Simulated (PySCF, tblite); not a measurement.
# C5H14AlNSi2: geometry, infrared bands and NMR shifts, part 2 of 2

tblite 0.8.0 and PySCF 2.14.0. Atoms count from 0.

### 4 Nuclear shieldings: PBE0/pcSseg-1

Job settings and geometry (Å):

```
{"job": {"kind": "nmr", "xc": "PBE0", "basis": "pcSseg-1"}, "charge": 0, "multiplicity": 1}
C      1.900535     0.731164    -0.999757
C      1.583405    -0.076238    -0.000592
C      2.483807    -1.180594     0.449223
Si    -0.030718     0.160435     0.945887
C     -1.536206    -0.990995     0.637545
C     -1.375206    -2.066411    -0.429984
Si    -2.501474     0.587900     0.112984
N     -0.980065     1.469983     0.223886
Al    -0.077764     2.913995    -0.356346
H      1.210822     1.516353    -1.319553
H      2.821539     0.658470    -1.559100
H      3.403075    -1.216410    -0.132409
H      1.968109    -2.134553     0.355599
H      2.733949    -1.048097     1.500060
H      0.273731     0.365756     2.371959
H     -1.914922    -1.458415     1.546344
H     -0.697931    -2.851960    -0.094969
H     -0.972764    -1.641437    -1.346993
H     -2.334864    -2.526622    -0.662540
H     -3.075030     0.579160    -1.230298
H     -3.453864     1.057738     1.120438
H      0.887710     3.625411     0.624334
H     -0.320624     3.552351    -1.745641
```

Method: GIAO PBE0/pcSseg-1 NMR shielding, non-relativistic, gas phase.

The log of the run:

```text
coarse grid: 20048 points
cycle   1  E = -1074.2640813236  dE =  8.276e-01  |g| = 7.003e-01  |ddm| = 4.395e+00
cycle   2  E = -1074.0998145773  dE =  1.643e-01  |g| = 1.072e+00  |ddm| = 1.716e+00
cycle   3  E = -1074.3762006079  dE = -2.764e-01  |g| = 1.574e-01  |ddm| = 1.233e+00
cycle   4  E = -1074.3816471638  dE = -5.447e-03  |g| = 4.685e-02  |ddm| = 1.866e-01
cycle   5  E = -1074.3821777520  dE = -5.306e-04  |g| = 1.343e-02  |ddm| = 5.697e-02
cycle   6  E = -1074.3822200319  dE = -4.228e-05  |g| = 3.989e-03  |ddm| = 1.838e-02
cycle   7  E = -1074.3822241620  dE = -4.130e-06  |g| = 7.866e-04  |ddm| = 4.591e-03
final grid: 177984 points
cycle   8  E = -1074.4329134378  dE = -3.678e-05  |g| = 9.293e-03  |ddm| = 3.101e-02
cycle   9  E = -1074.4329000986  dE =  1.334e-05  |g| = 1.187e-02  |ddm| = 1.953e-02
cycle  10  E = -1074.4329351680  dE = -3.507e-05  |g| = 1.452e-03  |ddm| = 1.164e-02
cycle  11  E = -1074.4329356117  dE = -4.437e-07  |g| = 3.637e-04  |ddm| = 1.557e-03
cycle  12  E = -1074.4329356403  dE = -2.859e-08  |g| = 8.961e-05  |ddm| = 4.332e-04
cycle  13  E = -1074.4329356420  dE = -1.735e-09  |g| = 3.548e-05  |ddm| = 1.146e-04
cycle  14  E = -1074.4329356423  dE = -3.040e-10  |g| = 7.067e-06  |ddm| = 4.243e-05
converged SCF energy = -1074.4329356423

GIAO shielding tensors (ppm)
atom      isotropic    diamagn.    paramagn.     s11        s22        s33       span
  0 C       54.774     257.565    -202.791    -57.230     79.493    142.060    199.290
  1 C       26.445     268.465    -242.020    -87.364    -10.301    177.000    264.365
  2 C      163.549     246.693     -83.144    147.633    157.397    185.618     37.985
  3 Si     345.187     884.426    -539.239    301.009    335.139    399.413     98.404
  4 C      164.820     259.634     -94.814    129.050    179.435    185.975     56.926
  5 C      174.217     245.602     -71.386    165.228    171.887    185.535     20.308
  6 Si     363.966     881.621    -517.656    330.767    351.379    409.751     78.984
  7 N      201.927     332.888    -130.961    134.600    211.403    259.779    125.179
  8 Al     359.366     796.792    -437.426    335.562    362.393    380.143     44.580
  9 H       26.830      36.412      -9.581     24.606     25.598     30.286      5.680
 10 H       25.382      31.824      -6.442     22.989     24.402     28.756      5.767
 11 H       29.511      29.048       0.464     25.452     27.984     35.097      9.645
 12 H       29.746      30.414      -0.668     24.985     29.759     34.494      9.509
 13 H       29.592      28.976       0.616     25.412     28.145     35.218      9.806
 14 H       25.995      31.490      -5.495     22.828     24.317     30.841      8.013
 15 H       29.866      32.617      -2.751     25.571     29.121     34.907      9.336
 16 H       30.320      30.629      -0.309     25.554     28.308     37.098     11.544
 17 H       30.243      32.342      -2.099     26.443     29.920     34.367      7.924
 18 H       30.233      28.903       1.331     25.077     27.676     37.946     12.869
 19 H       26.360      30.352      -3.992     23.111     24.267     31.702      8.591
 20 H       26.099      29.598      -3.499     22.867     23.827     31.602      8.734
 21 H       27.099      29.552      -2.453     23.924     25.055     32.318      8.394
 22 H       26.776      29.240      -2.465     24.004     24.120     32.202      8.197
```

Wall time 76 s (1 thread of Arm Neoverse V1, shared host); peak memory 1.1 GiB.

The references, computed at this level on geometries of the same kind, shield at (ppm): 1H TMS 31.72, 13C TMS 186.9, 29Si TMS 349.2, 15N NH3 267.7, 27Al AlH4- 490.0. Their shielding less the atom's gives the shift. The references are single molecules in the gas phase, so shifts against H2O, NH3, PH3, H3PO4 or CFCl3 are not on the usual liquid scales and can be off by tens of ppm. Shifts against hydride references such as AlH4− lie on their own scale. Atoms listed in one row are averaged.

| atoms | environment | σ (ppm) | δ (ppm) |
| --- | --- | --- | --- |
| C1 | fully substituted alkene carbon | 26.4 | 160.5 |
| C0 | terminal =CH2 carbon | 54.8 | 132.2 |
| C2 | allylic methyl carbon | 163.5 | 23.4 |
| C4 | sp3 CH bonded to 2 Si | 164.8 | 22.1 |
| C5 | methyl carbon | 174.2 | 12.7 |
| H10 | hydrogen on a terminal =CH2 carbon | 25.38 | 6.33 |
| H14 | hydrogen on a silicon bonded to 2 C, N, in a 4-membered ring | 26.00 | 5.72 |
| H20 | hydrogen on a silicon bonded to C, N, in a 4-membered ring | 26.10 | 5.62 |
| H19 | hydrogen on a silicon bonded to C, N, in a 4-membered ring | 26.36 | 5.36 |
| H9 | hydrogen on a terminal =CH2 carbon | 26.83 | 4.89 |
| H21, H22 | hydrogen on an aluminium bonded to N | 26.94 | 4.78 |
| H11, H12, H13 | hydrogen on an allylic methyl carbon | 29.62 | 2.10 |
| H15 | hydrogen on an sp3 CH bonded to 2 Si | 29.87 | 1.85 |
| H16, H17, H18 | hydrogen on a methyl carbon | 30.27 | 1.45 |
| Si3 | silicon bonded to 2 C, N, H, in a 4-membered ring | 345.2 | 4.0 |
| Si6 | silicon bonded to C, N, 2 H, in a 4-membered ring | 364.0 | -14.8 |
| N7 | nitrogen bonded to Al, 2 Si, in a 4-membered ring | 201.9 | 65.8 |
| Al8 | aluminium bonded to N, 2 H | 359.4 | 130.6 |

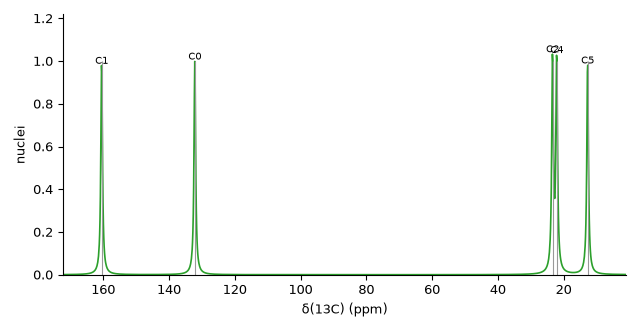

13C lines at the computed shifts, without couplings. Lines are broadened to a width of 0.59 ppm (Lorentzian).

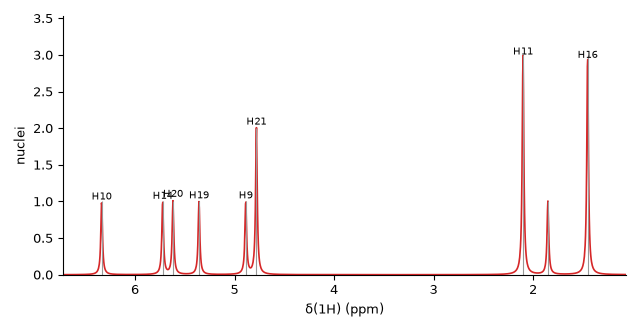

1H lines at the computed shifts, without couplings. Lines are broadened to a width of 0.02 ppm (Lorentzian).

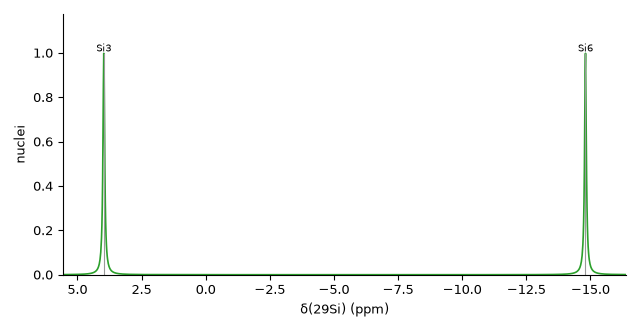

29Si lines at the computed shifts, without couplings. Lines are broadened to a width of 0.08 ppm (Lorentzian).

The run also stored atomic charges by several schemes (e):

| atoms | Mulliken | IAO | Hirshfeld | ESP fit |
| --- | --- | --- | --- | --- |
| C0 | -0.12 | -0.27 | -0.08 | -0.53 |
| C1 | -0.61 | -0.24 | -0.06 | 0.29 |
| C2 | -0.19 | -0.42 | -0.11 | -0.56 |
| Si3 | 1.05 | 0.98 | 0.37 | 0.16 |
| C4 | -0.84 | -0.64 | -0.19 | 0.01 |
| C5 | -0.21 | -0.40 | -0.12 | -0.43 |
| Si6 | 0.80 | 0.89 | 0.37 | 0.48 |
| N7 | -1.09 | -1.05 | -0.41 | -0.62 |
| Al8 | 0.85 | 0.75 | 0.46 | 0.93 |

Hirshfeld charges:

C0 -0.08; C1 -0.06; C2 -0.11; Si3 0.37; C4 -0.19; C5 -0.12; Si6 0.37; N7 -0.41; Al8 0.46; H9 0.03; H10 0.06; H11 0.05; H12 0.05; H13 0.05; H14 -0.08; H15 0.03; H16 0.04; H17 0.04; H18 0.04; H19 -0.08; H20 -0.08; H21 -0.18; H22 -0.17

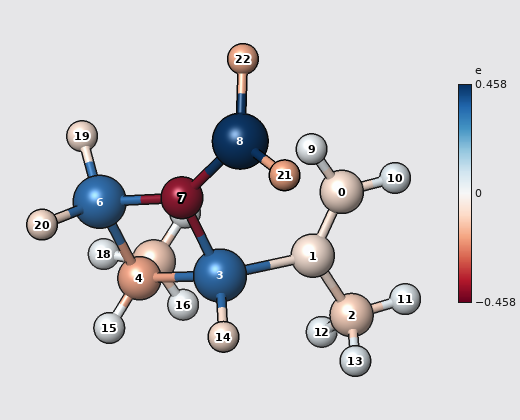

Hirshfeld charges, as colours on the atoms.

Mayer bond orders: C0–C1 1.96, C1–C2 1.05, C1–Si3 0.80, Si3–C4 0.86, C4–C5 1.03, C4–Si6 0.89, Si6–N7 0.92, N7–Al8 0.86, N7–Si3 0.91.

Ring of atoms Si3, C4, Si6, N7: NICS(0) -3.3, NICS(1) -1.5, NICS(1)zz 3.3 ppm (means of both faces).

Orbitals, density, ELF and potential are computed afterwards from the orbital file.

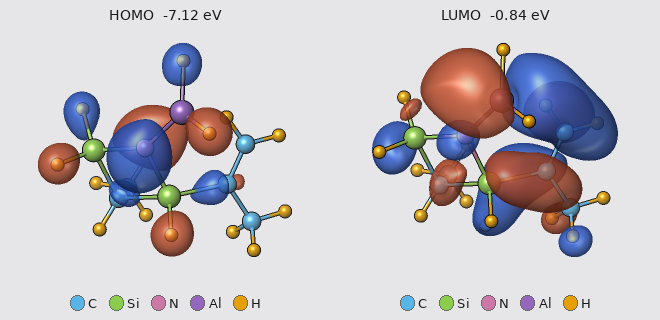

PBE0/pcSseg-1 orbitals near the gap, drawn at the value that encloses 70 % of each; the two colours are the two signs.

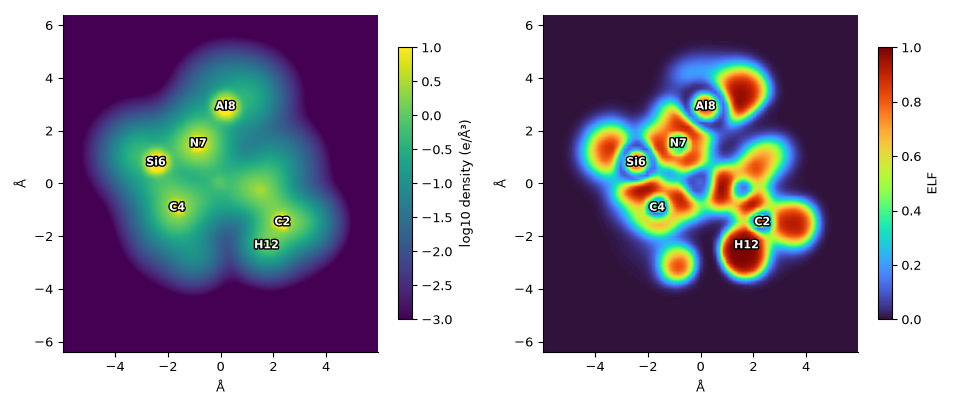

Density (left) and ELF (right) in a plane through or near 6 of the atoms.

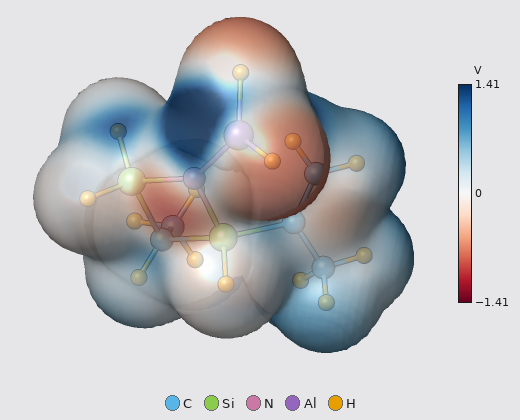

The potential that a unit positive charge feels on the 0.002 e/bohr³ surface, from -0.78 to 1.41 V.

### 5 What came out

This closing draws on all 2 parts.

| quantity | value |
| --- | --- |
| strongest single infrared mode (GFN2-xTB) | 2237 cm⁻¹, 507 km/mol |
| zero-point energy (GFN2-xTB) | 104.3 kcal/mol |
| 13C shifts against TMS (PBE0/pcSseg-1) | 160.5, 132.2, 23.4, 22.1, 12.7 ppm |
| 1H shifts against TMS (PBE0/pcSseg-1, means over atoms taken as alike) | 6.33, 5.72, 5.62, 5.36, 4.89, 4.78, 2.10, 1.85, 1.45 ppm |
| 29Si shifts against TMS (PBE0/pcSseg-1) | 4.0, -14.8 ppm |
| 15N shifts against NH3 (PBE0/pcSseg-1) | 65.8 ppm |
| 27Al shifts against AlH4- (PBE0/pcSseg-1) | 130.6 ppm |
| surface potential, least and greatest | -0.78 V and 1.41 V |

The optimisation took 203 steps and gained 1.404 eV; among the close pairs (by a distance rule), N7–Al8 changed most, from 1.913 to 1.799 Å. All 63 modes are real, so the xTB geometry is a minimum. The strongest single mode, at 2237 cm⁻¹, moves mainly H20. Unscaled tight-binding wavenumbers are off by several per cent, some by more. Its intensities can rank the bands wrongly. The most deshielded carbon is C1 (fully substituted alkene carbon), at 160.5 ppm: an sp2 carbon of a C=C bond. At PBE0/pcSseg-1: The widest tensor belongs to C1: span 264 ppm, with a paramagnetic part of -242 ppm. At PBE0/pcSseg-1, counted by nearest atom on the grid, the HOMO lies on N7 55 %; H14, H21 about 7 % each, the LUMO on C1 19 %; C0 14 %.
